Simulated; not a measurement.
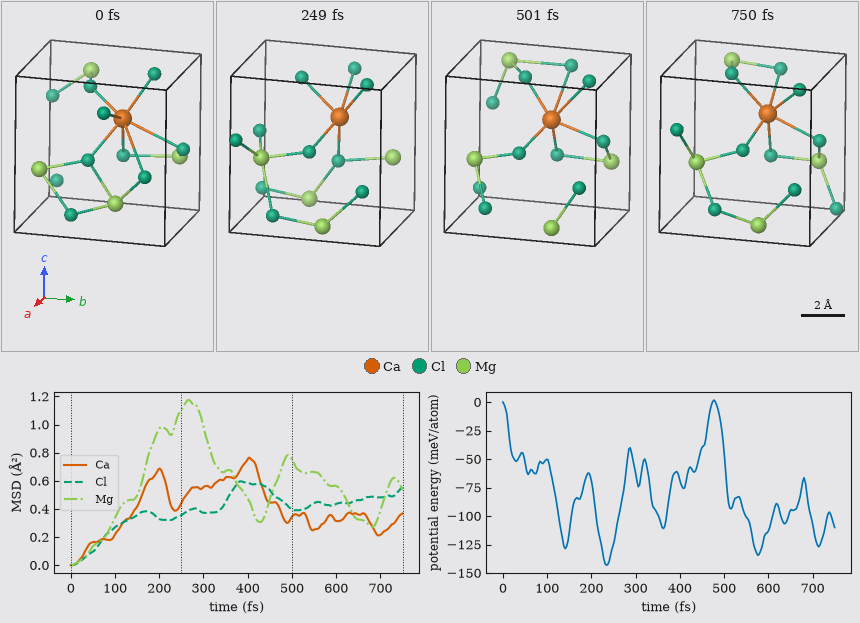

First-principles dynamics of an amorphous cell of composition CaMg4Cl10 (15 atoms in the cell), 750 fs long. It starts from the last geometry of an earlier run, with fresh velocities. Frames and the history of the run. A ball-and-stick model of the simulation cell, seen slightly off an axis. Atoms that leave the cell re-enter on the other side. Bonds to atoms that aren't drawn are left out.

These are results of DFT PBE, scalar-relativistic, plane waves, PAW, not measurements. Settings: plane-wave cutoff 420 eV; k-point mesh 1 × 1 × 1; Fermi-Dirac smearing 0.0991 eV; set temperature 1150 K; time step 3 fs.

Q: Describe the run.

A: Root-mean-square distances from the starting positions over the second half, with the common drift of all atoms taken out: Mg 0.72 Å, Cl 0.69 Å, Ca 0.63 Å. Against the typical shortest distance between atoms in the first frame, about 2.3 Å these are large excursions, but over 750 fs one can't yet tell strong vibration from the start of diffusion. Over the second half the temperature averages 1131 K (spread ±236 K). The potential energy still changes at the end, so equilibrium isn't shown. The potential energy in the second half lies on average 82.2 meV per atom below the first frame. The mean pressure there is 2.8 GPa.

Limits of the set-up: the periodic images lie only 7.3 Å apart, so the values are limited by the cell's size.

Cost: 75 s on 2 threads of AMD EPYC 9R45 96-Core Processor (Zen 5), on a shared host, peak memory 0.52 GiB.
